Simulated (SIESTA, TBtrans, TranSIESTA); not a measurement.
# Green-function transport: K chain with an F atom on top of one atom (relaxed at zero bias, lead layers held), part 2 of 5

Wanted: T(E) and the current-voltage curve of K chain with an F atom on top of one atom (relaxed at zero bias, lead layers held). The current runs along the third cell vector; the first and last atoms are layers of the leads.

SIESTA 5.4.2, TranSIESTA 5.4.2 and TBtrans 5.4.2; PBE, numerical atomic orbitals (DZP), PseudoDojo norm-conserving files converted to PSML; Green functions with half-infinite leads (the session's first sound run).

So far. Step 2 (Relaxation with the leads held): The path lists 22 of the run's 23 geometries; the energy of the last one is missing from the table. From the first geometry to the last the energy changes by -0.0188 eV. Step 3 (One principal layer of the lead): SIESTA lists orbital radii in bohr. The longest on the lead's atoms, 10.01 bohr, is 5.30 Å, so two such orbitals overlap up to 10.60 Å; the nearest atoms of layers two apart are 12.30 Å apart.

### Step 4. The junction at zero bias

This step: PBE, numerical atomic orbitals (DZP), PseudoDojo norm-conserving files converted to PSML; open system by non-equilibrium Green functions (TranSIESTA 5.4.2).

System of this step: K chain with an F atom on top of one atom as built, then relaxed. The cell holds 10 atoms: 9 K and 1 F. Cell: a = 9.000 Å, b = 9.000 Å, c = 36.900 Å, α = 90.0°, β = 90.0°, γ = 90.0°. Regions: left electrode layer, 2 atoms (2 K); scattering region, 6 atoms (5 K and 1 F); right electrode layer, 2 atoms (2 K). Vacuum lies along a and b. The structure's axis is c.

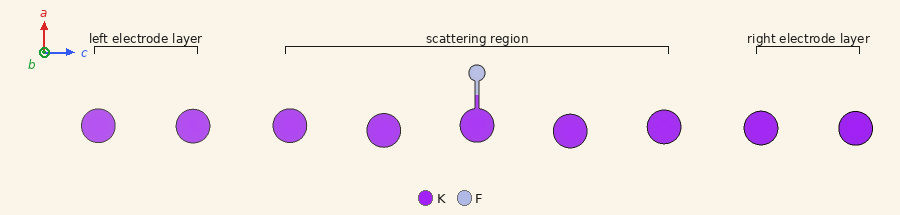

The cell of this step (potassium purple, fluorine light blue).

The scattering region is made self-consistent with the leads attached; the density comes from a contour in the complex plane, and the charge is free to flow in or out.

DEV.fdf reads:

```
SystemLabel DEV
NumberOfAtoms 10
NumberOfSpecies 2
%block ChemicalSpeciesLabel
  1 19 K
  2 9 F
%endblock ChemicalSpeciesLabel
LatticeConstant 1.0 Ang
%block LatticeVectors
  9.000000 0.000000 0.000000
  0.000000 9.000000 0.000000
  0.000000 0.000000 36.900000
%endblock LatticeVectors
AtomicCoordinatesFormat Ang
%block AtomicCoordinatesAndAtomicSpecies
  4.500000 4.500000 2.050000 1
  4.500000 4.500000 6.150000 1
  4.533087 4.500000 10.346603 1
  4.341826 4.500000 14.412952 1
  4.574560 4.500002 18.450846 1
  6.832119 4.499990 18.447337 2
  4.341561 4.500000 22.487109 1
  4.533239 4.500000 26.552769 1
  4.500000 4.500000 30.750000 1
  4.500000 4.500000 34.850000 1
%endblock AtomicCoordinatesAndAtomicSpecies
XC.Functional GGA
XC.Authors PBE
PAO.BasisSize DZP
PAO.EnergyShift 0.01 Ry
PAO.SplitNorm 0.15
Mesh.Cutoff 300 Ry
ElectronicTemperature 300 K
Spin non-polarized
MaxSCFIterations 200
SCF.MustConverge true
SCF.DM.Tolerance 0.002
SCF.H.Tolerance 0.03 eV
TS.SCF.DM.Tolerance 0.0001
TS.SCF.H.Tolerance 2.205e-04 Ry
SCF.Mixer.Method Pulay
SCF.Mixer.Weight 0.1
SCF.Mixer.History 10
WriteMullikenPop 1
%block kgrid.MonkhorstPack
  1 0 0 0.0
  0 1 0 0.0
  0 0 5 0.0
%endblock kgrid.MonkhorstPack
%block TS.Elecs
  Left
  Right
%endblock TS.Elecs
%block TS.Elec.Left
  HS ELEC.TSHS
  DM-init bulk
  chemical-potential Left
  semi-inf-direction -A3
  electrode-position 1
  bulk true
  Eta 0.0001 eV
  Out-of-core true
  tbt.Out-of-core false
%endblock TS.Elec.Left
%block TS.Elec.Right
  HS ELEC.TSHS
  DM-init bulk
  chemical-potential Right
  semi-inf-direction +A3
  electrode-position end -1
  bulk true
  Eta 0.0001 eV
  Out-of-core true
  tbt.Out-of-core false
%endblock TS.Elec.Right
%block TS.ChemPots
  Left
  Right
%endblock TS.ChemPots
%block TS.ChemPot.Left
  mu V/2
  contour.eq
    begin
      C-Left
      T-Left
    end
%endblock TS.ChemPot.Left
%block TS.Contour.C-Left
  part circle
  from -60.0 eV + V/2 to -10 kT + V/2
  points 40
  method g-legendre
%endblock TS.Contour.C-Left
%block TS.Contour.T-Left
  part tail
  from prev to inf
  points 10
  method g-fermi
%endblock TS.Contour.T-Left
%block TS.ChemPot.Right
  mu -V/2
  contour.eq
    begin
      C-Right
      T-Right
    end
%endblock TS.ChemPot.Right
%block TS.Contour.C-Right
  part circle
  from -60.0 eV - V/2 to -10 kT - V/2
  points 40
  method g-legendre
%endblock TS.Contour.C-Right
%block TS.Contour.T-Right
  part tail
  from prev to inf
  points 10
  method g-fermi
%endblock TS.Contour.T-Right
TS.Elecs.Neglect.Principal true
TS.Contours.Eq.Pole 2.5 eV
%block TS.Contours.nEq
  neq
%endblock TS.Contours.nEq
%block TS.Contour.nEq.neq
  part line
  from -|V|/2 - 5 kT to |V|/2 + 5 kT
  delta 0.02 eV
  method mid-rule
%endblock TS.Contour.nEq.neq
SaveElectrostaticPotential true
DM.UseSaveDM true
SolutionMethod transiesta
TS.Voltage 0 eV
TS.SCF.dQ.Converge false
TS.Contours.nEq.Eta 0.005 eV
```

The run is started by

```sh
$ OMP_NUM_THREADS=1 mpirun -n 4 siesta DEV.fdf > main.scf0.out
```

Output:

```text
[set-up: chosen lines alone; mixer, timer, moment and ruler lines and repeats of a warning are left out throughout]
                           *  WELCOME TO SIESTA  *
reinit: Reading from file DEV.fdf
reinit: System Label: DEV
Semicore shell(s) with  8 electrons included in the valence for K
# WARNING: This information might be incomplete!
siesta: System type = bulk
initatomlists: Number of atoms, orbitals, and projectors:     10    94   175
redata: Spin configuration                          = none
redata: Mesh Cutoff                                 =   300.0000 Ry
redata: Max. number of SCF Iter                     =      200
Total number of electrons:    88.000000
siesta: k-grid: Number of k-points = 3
ts: Voltage                                         =    0.0000 Volts
ts: Electronic temperature                          =  300.000000 K
ts: Solution method                                 =    BTD
ts:           >> Electrodes <<
ts: >> Left
ts:   Semi-infinite direction for electrode         = negative wrt. E3
ts:   Chemical shift                                =    0.000000 eV
ts:   Electronic temperature                        =  300.000000 K
ts:   Bulk H, S in electrode region                 =    T
ts: >> Right
ts:   Semi-infinite direction for electrode         = positive wrt. E3
ts:   Chemical shift                                =    0.000000 eV
ts:   Electronic temperature                        =  300.000000 K
ts:   Bulk H, S in electrode region                 =    T
ts:            >> Residual contour <<
ts:    Number of poles                              =   16
ts:          >> Equilibrium contour <<
 Left principal cell is perfect!
 Right principal cell is perfect!
Attempting to read DM, EDM from TSDE file... Failed...
Attempting to read DM from file... Failed...
transiesta: Initialization run using siesta
InitMesh: MESH = 96 x 96 x 400 = 3686400
InitMesh: Mesh cutoff (required, used) =   300.000   314.456 Ry
[...]
iscf     Eharris(eV)        E_KS(eV)     FreeEng(eV)     dDmax    Ef(eV) dHmax(eV)
   scf:    1    -8011.918087    -8014.671518    -8014.686899  0.768963 -2.251569 22.789988
   scf:    2    -8012.706212    -8015.844610    -8015.854065  0.277343 -1.990619  7.883889
   scf:    3    -8015.592401    -8017.053851    -8017.065770  0.226191 -2.279599 14.693678
   scf:    4    -8016.832703    -8018.346194    -8018.353954  0.372204 -2.296344  4.856064
   scf:    5    -8018.275512    -8018.694570    -8018.704201  0.142919 -2.255739  3.240770
   scf:    6    -7330.730958    -7789.348091    -7789.365324  2.751793 -1.555823132.007557
   scf:    7    -8010.151015    -7910.918851    -7910.975316  0.797565 -1.857952 90.607873
   scf:    8    -7967.936626    -7940.608890    -7940.679281  0.547635 -1.935086 77.202361
   scf:    9    -8026.466896    -8018.782514    -8018.792452  1.503165 -2.302538  2.902395
   scf:   10    -8018.631971    -8018.826190    -8018.837476  0.061021 -2.327700  2.164914
   scf:   11    -8018.845117    -8018.835902    -8018.847217  0.003838 -2.325025  1.934957
   scf:   12    -8018.850541    -8018.843427    -8018.854909  0.003600 -2.318139  1.734368
   scf:   13    -8018.810907    -8018.827836    -8018.839406  0.005701 -2.319475  2.126591
   scf:   14    -8018.835119    -8018.831510    -8018.843017  0.001268 -2.318408  2.046887
   scf:   15    -8018.833643    -8018.832581    -8018.844036  0.000705 -2.317475  2.025914
   scf:   16    -8018.835553    -8018.834073    -8018.845487  0.001196 -2.316290  1.992145
   scf:   17    -8018.834292    -8018.834183    -8018.845600  0.000036 -2.316311  1.989185
   scf:   18    -8018.842488    -8018.838499    -8018.849711  0.004531 -2.314417  1.886213
   scf:   19    -8018.891091    -8018.870855    -8018.881563  0.016203 -2.309436  0.708335
   scf:   20    -8018.876330    -8018.876458    -8018.887048  0.011026 -2.306705  0.077859
   scf:   21    -8018.876389    -8018.876475    -8018.887132  0.001339 -2.306367  0.028587
SCF Convergence by DM+H criterion
max |DM_out - DM_in|         :     0.0013391513
max |H_out - H_in|      (eV) :     0.0285865177
SCF cycle converged after 21 iterations
[...]
*  WELCOME TO TRANSIESTA  *
[...]
transiesta: Initializing bulk DM in electrodes.
[...]
transiesta: Charge distribution, target =     88.00000
Total charge                  [Q]  :     87.96147
Device                        [D]  :     51.75816
Left                          [E1] :    17.72939
Left                 / device [C1] :     0.23700
Right                         [E2] :    17.72939
Right                / device [C2] :     0.23691
Other                         [O]  :      0.27061
Excess charge                [dQ]  : -3.85338E-02
ts-q:         D        E1        C1        E2        C2         dQ
ts-q:    51.597    17.729     0.210    17.729     0.210 -0.254E+00
[...]
iscf     Eharris(eV)        E_KS(eV)     FreeEng(eV)     dDmax    Ef(eV) dHmax(eV)
ts-scf:    1    -9594.069788    -9594.904609    -9594.904609  0.084627 -2.306367  0.474264
ts-q:    51.620    17.729     0.243    17.729     0.243 -0.166E+00
ts-scf:    2    -9595.824045    -9595.370169    -9595.370169  0.034393 -2.306367  0.384533
ts-q:    51.684    17.729     0.249    17.729     0.249 -0.880E-01
ts-scf:    3    -9595.832862    -9595.604226    -9595.604226  0.014102 -2.306367  0.107187
ts-q:    51.697    17.729     0.256    17.729     0.256 -0.616E-01
ts-scf:    4    -9595.828697    -9595.717159    -9595.717159  0.007542 -2.306367  0.048996
ts-q:    51.704    17.729     0.260    17.729     0.260 -0.467E-01
ts-scf:    5    -9595.853403    -9595.785673    -9595.785673  0.005048 -2.306367  0.038388
ts-q:    51.698    17.729     0.259    17.729     0.259 -0.546E-01
ts-scf:    6    -9595.724725    -9595.755073    -9595.755073  0.003031 -2.306367  0.028316
ts-q:    51.697    17.729     0.259    17.729     0.259 -0.557E-01
ts-scf:    7    -9595.747646    -9595.751345    -9595.751345  0.000553 -2.306367  0.015491
ts-q:    51.699    17.729     0.260    17.729     0.260 -0.514E-01
ts-scf:    8    -9595.782594    -9595.767082    -9595.767082  0.002232 -2.306367  0.025657
ts-q:    51.696    17.729     0.258    17.729     0.258 -0.592E-01
ts-scf:    9    -9595.687215    -9595.727082    -9595.727082  0.002888 -2.306367  0.023040
ts-q:    51.698    17.729     0.259    17.729     0.259 -0.559E-01
ts-scf:   10    -9595.753301    -9595.740264    -9595.740264  0.001347 -2.306367  0.004157
ts-q:    51.697    17.729     0.259    17.729     0.259 -0.559E-01
ts-scf:   11    -9595.745469    -9595.742868    -9595.742868  0.000285 -2.306367  0.003428
ts-q:    51.698    17.729     0.259    17.729     0.259 -0.554E-01
ts-scf:   12    -9595.744394    -9595.743638    -9595.743638  0.000144 -2.306367  0.000207
ts-q:    51.698    17.729     0.259    17.729     0.259 -0.554E-01
ts-scf:   13    -9595.743660    -9595.743649    -9595.743649  0.000004 -2.306367  0.000307
SCF Convergence by DM+H criterion
max |DM_out - DM_in|         :     0.0000035506
max |H_out - H_in|      (eV) :     0.0003070183
     Q(TS) - Q(dev)          :    -0.0554494108
SCF cycle converged after 13 iterations
[...]
siesta: E_KS(eV) =            -8018.8353
[...]
Max    0.152245    constrained
[...]
Max    0.152245    constrained
[...]
transiesta: Charge distribution, target =     88.00000
Total charge                  [Q]  :     87.94455
Device                        [D]  :     51.69752
Left                          [E1] :    17.72939
Left                 / device [C1] :     0.25880
Right                         [E2] :    17.72939
Right                / device [C2] :     0.25883
Other                         [O]  :      0.27061
Excess charge                [dQ]  : -5.54494E-02
[...]
siesta: Final energy (eV):
siesta:  Band Struct. =   -1689.450566
siesta:       Kinetic =    2967.783195
siesta:       Hartree =    4798.513178
siesta:         Edftu =       0.000000
siesta:       Eso     =       0.000000
siesta:    Ext. field =       0.000000
siesta:         Exch. =   -1595.083750
siesta:         Corr. =    -113.179474
siesta:     Bulk bias =       0.000000
siesta:   Exch.-corr. =   -1708.263224
siesta:  Ion-electron =  -12650.176304
siesta:       Ion-ion =   -1426.692187
siesta:       Ekinion =       0.000000
siesta: D3 dispersion =       0.000000
siesta:         Total =   -8018.835343
ts:         E-dN  =       0.000000
ts:     Band Stru =    -962.873841
ts:       Kinetic =    1848.337763
ts:      Ion-elec =  -13107.639179
ts:         Total =   -9595.743649
siesta:         Fermi =      -2.306367
siesta: Atomic forces (eV/Ang):
siesta:      1    0.000128    0.000000    0.006314
siesta:      2   -0.001247    0.000000   -0.137942
siesta:      3    0.006128   -0.000000    0.151517
siesta:      4    0.001644   -0.000000   -0.007635
siesta:      5   -0.027905    0.000000    0.000430
siesta:      6    0.017885   -0.000001   -0.001851
siesta:      7    0.000583   -0.000000    0.008644
siesta:      8    0.006182   -0.000000   -0.152245
siesta:      9   -0.001260    0.000000    0.138962
siesta:     10    0.000128    0.000000   -0.006354
siesta: ----------------------------------------
siesta:    Tot    0.002268   -0.000001   -0.000161
[...]
WARNING: BASIS_ENTHALPY and BASIS_HARRIS_ENTHALPY files are deprecated. They will be removed in future releases.
[...]
Mulliken Atomic Populations:
Atom #   charge [q] valence [e]  Species
     1     0.000044    8.999956  K
     2     0.005856    8.994144  K
     3    -0.003417    9.003417  K
     4     0.160259    8.839741  K
     5     0.323076    8.676924  K
     6    -0.592613    7.592613  F
     7     0.159645    8.840355  K
     8    -0.003290    9.003290  K
     9     0.005843    8.994157  K
    10     0.000045    8.999955  K
--------------------
 Total     0.055449
dhscf: Vacuum level (max, mean) =    0.728708    0.061300 eV
[...]
Job completed
Job completed
```

Run time: 37 s. Hardware: 4 MPI ranks of Arm Neoverse V2, shared host; peak memory 1.3 GiB.

Numbers from this step:

```yaml
orbitals: 94
excess_charge_of_the_open_region: -0.0554 e
```

The open region is not held to a fixed charge; it ends 0.055 electron under neutrality, which can shift levels.

### Step 5. T(E) at 0 V

This step: PBE, numerical atomic orbitals (DZP), PseudoDojo norm-conserving files converted to PSML; open system by non-equilibrium Green functions (TBtrans 5.4.2).

With the Hamiltonian fixed, the transmission follows on an energy grid along the real axis; no further self-consistency is needed.

TBT.fdf reads:

```
TS.Voltage 0 eV
%block TBT.k
  1 0 0 0.0
  0 1 0 0.0
  0 0 1 0.0
%endblock TBT.k
%block TBT.Contour.line
  from -2.0125 eV to 2.0125 eV
  delta 0.025 eV
  method mid-rule
%endblock TBT.Contour.line
TBT.T.Bulk true
TBT.DOS.Gf true
TBT.T.Eig 3
TBT.Elecs.Eta 0.0001 eV
TBT.DOS.A true
TBT.Current.Orb true
%include DEV.fdf
```

The run is started by

```sh
$ OMP_NUM_THREADS=1 mpirun -n 4 tbtrans TBT.fdf > main.tbt0.out
```

Output:

```text
[set-up: chosen lines alone; mixer, timer, moment and ruler lines and repeats of a warning are left out throughout]
                           *  WELCOME TO TBtrans  *
reinit: Reading from file TBT.fdf
reinit: System Label: DEV
tbt: Number of transport k-points = 1
tbt: Electronic temperature (reference)             =  300.0000 K
tbt: No applied bias
tbt:           >> Electrodes <<
tbt: >> Left
tbt:   Chemical shift                               =    0.000000 eV
tbt:   Electronic temperature                       =  300.000000 K
tbt:   Electrode self-energy imaginary Eta          =  0.1000E-03 eV
tbt: >> Right
tbt:   Chemical shift                               =    0.000000 eV
tbt:   Electronic temperature                       =  300.000000 K
tbt:   Electrode self-energy imaginary Eta          =  0.1000E-03 eV
ts:              >> TBtrans contour <<
 Left principal cell is perfect!
 Right principal cell is perfect!
Region (6): [A]-device
  [ 3 -- 8 ]
  [ 1 -- 2 ]
  [ 3 -- 4 ]
  [ 9 -- 10 ]
  [ 7 -- 8 ]
Region (3): [TRI] device region
tbt: [memory] sum of electrode and sparse: 216.227 kB
tbt: Estimated file size of DEV.TBT.nc: 1.876 MB
[...]
Currents (ensure entire Fermi function window):
Left -> Right, V [V] / I [A]:  0.00000     V /  0.00000     A
Left -> Right, V [V] / P [W]:  0.00000     V /  0.00000     W
```

It took 0.66 s on 4 MPI ranks; peak memory 0.18 GiB.

This step gave:

```yaml
transmission_at_the_fermi_level: 0.5740
open_channels_of_the_lead: 0.9996
conductance: 0.5656 G₀
thermopower: -8.451 μV/K
```

One spin; set to 0 where a lead has no channel. Table of transmission by energy, zero at the Fermi level:

| energy (eV) | transmission |
| --- | --- |
| -2.000 | 0 |
| -1.800 | 0 |
| -1.600 | 0 |
| -1.400 | 0 |
| -1.200 | 0 |
| -1.000 | 0 |
| -0.800 | 0 |
| -0.600 | 0.0133 |
| -0.400 | 0.0611 |
| -0.200 | 0.298 |
| 0.000 | 0.574 |
| 0.200 | 0.605 |
| 0.400 | 0.646 |
| 0.600 | 0.792 |
| 0.800 | 0.955 |
| 0.975 | 1.000 |
| 1.000 | 0.999 |
| 1.200 | 0.969 |
| 1.400 | 0.923 |
| 1.600 | 0.451 |
| 1.800 | 0.0773 |
| 2.000 | 0.232 |

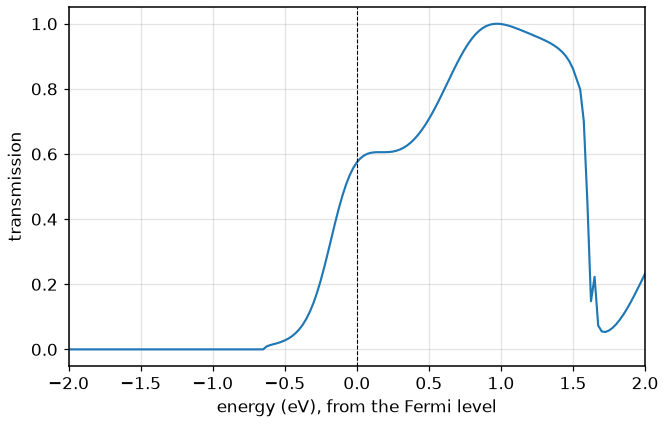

Transmission, plotted against energy.

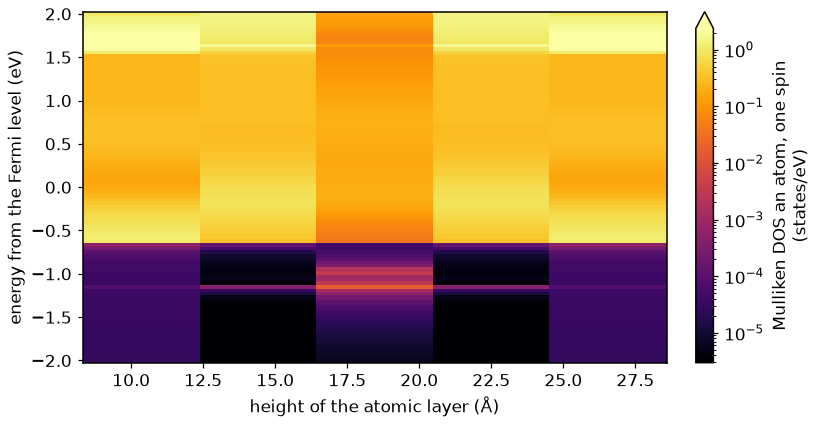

Mulliken DOS an atom, one spin over height of the atomic layer and energy from the Fermi level.

One spin. The open channels of the lead by energy, zero at the Fermi level:

| energy (eV) | open channels of the lead |
| --- | --- |
| -0.7500 | 2.6e-8 |
| -0.5000 | 0.999 |
| -0.2500 | 0.999 |
| 0.0000 | 1.000 |
| 0.2500 | 1.000 |
| 0.5000 | 1.000 |
| 0.7500 | 1.000 |
| 1.0000 | 1.000 |
| 1.2500 | 1.000 |
| 1.5000 | 1.000 |
| 1.7500 | 2.00 |
| 2.0000 | 2.00 |

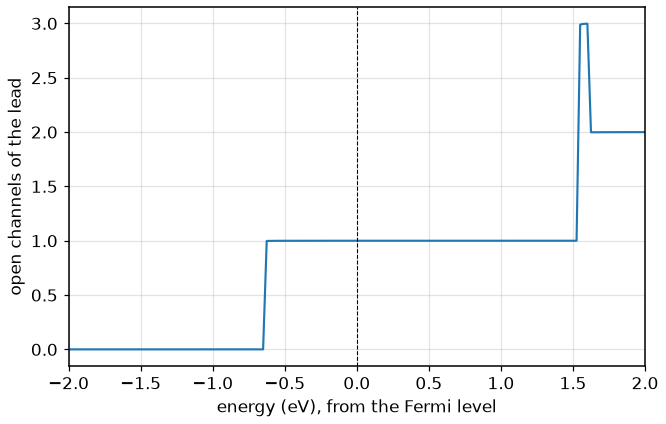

Open channels of the lead, plotted against energy.

Table of eigenchannel transmission by energy, zero at the Fermi level:

| energy (eV) | channel 1 | channel 2 | channel 3 |
| --- | --- | --- | --- |
| -2.0000 | 1.2e-10 | 1.5e-18 | 6.5e-19 |
| -1.7500 | 1.2e-10 | 8.7e-19 | 6.5e-19 |
| -1.5000 | 1.3e-10 | 2.4e-18 | 1.5e-18 |
| -1.2500 | 1.6e-10 | 2.0e-16 | 8.7e-19 |
| -1.0000 | 1.2e-10 | 9.9e-15 | 6.3e-18 |
| -0.7500 | 1.7e-10 | 4.9e-12 | 1.1e-18 |
| -0.5000 | 0.0274 | 1.3e-10 | 8.7e-18 |
| -0.2500 | 0.212 | 1.3e-10 | 4.9e-17 |
| 0.0000 | 0.574 | 1.3e-10 | 9.2e-17 |
| 0.2500 | 0.607 | 1.3e-10 | 1.3e-16 |
| 0.5000 | 0.707 | 1.3e-10 | 1.4e-16 |
| 0.7500 | 0.922 | 1.3e-10 | 1.8e-16 |
| 1.0000 | 0.999 | 1.3e-10 | 1.5e-16 |
| 1.2500 | 0.960 | 1.3e-10 | 2.5e-15 |
| 1.5000 | 0.862 | 1.3e-10 | 3.6e-11 |
| 1.7500 | 0.0371 | 0.0209 | 3.1e-8 |
| 2.0000 | 0.215 | 0.0170 | 4.5e-7 |

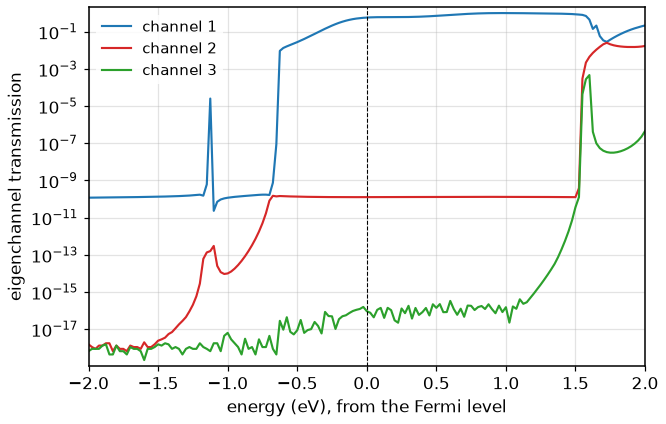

Eigenchannel transmission against energy.

The conductance is 0.566 G0. At the Fermi level one eigenchannel carries it, with T = 0.57. By hand: With G0 = 2e²/h = 77.48 µS, G = 0.566 × 77.48 µS = 43.8 µS, a resistance of 22.8 kΩ. Mott's formula S = −(π²k²T/3e) d ln T/dE has the factor 7.33 µV/K × eV at 300 K; T(−0.05 eV) = 0.5339 and T(+0.05 eV) = 0.5953 give a slope of 1.09 per eV and S ≈ -7.97 µV/K, against -8.45 from the full integral. The shot noise follows from the channels: F = ΣT(1 − T)/ΣT = 0.245 / 0.574 = 0.43.

(Continued in part 3 of 5.)

[Logs are printed without paths, hosts, clocks, repeated set-up lines and the standing remarks that a program may print on its own settings, such as how far it seeks lower states.]

[Hosts, paths, dates, database ids (printed as entryN), source tags and the programs' standing remarks are cut or masked in the printed files.]

[The hand estimate by Mott's formula is printed only where it lies within 25 % of the full integral.]
